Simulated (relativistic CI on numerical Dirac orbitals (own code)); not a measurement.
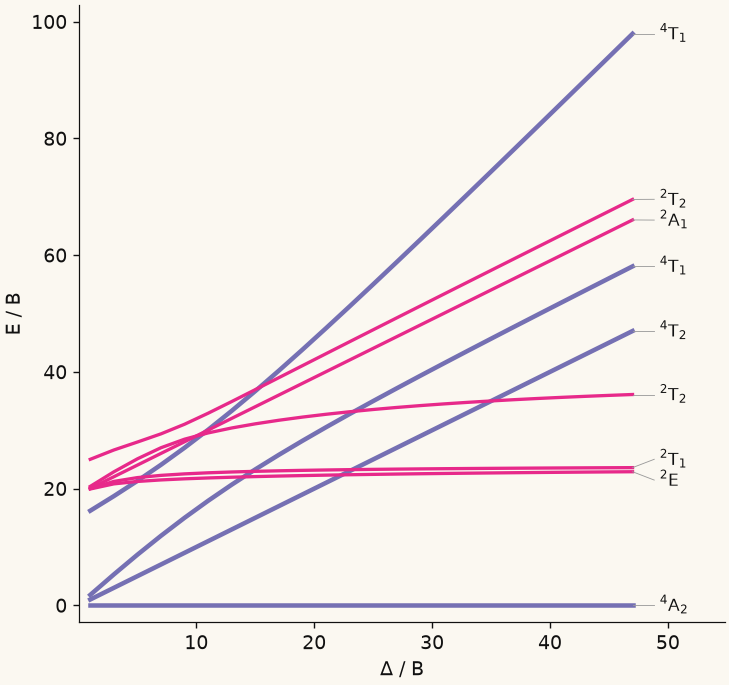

Energies of the terms of d³ in an octahedral field as Δ is swept, with B = 960 cm⁻¹, C = 4,810 cm⁻¹. Parametric ligand-field model of a d shell (Racah B and C, crystal field, no spin-orbit coupling), computed by exact diagonalisation. Parity subscripts are left off.

Question: Describe the ground state along the sweep.

Answer: The ground term is ⁴A₂ over the whole range. At Δ/B = 43.0 the lowest spin-allowed transitions from ⁴A₂ go to ⁴T₂ at 41,300 cm⁻¹ (242 nm), ⁴T₁ at 51,800 cm⁻¹ (193 nm) and ⁴T₁ at 86,400 cm⁻¹ (116 nm).
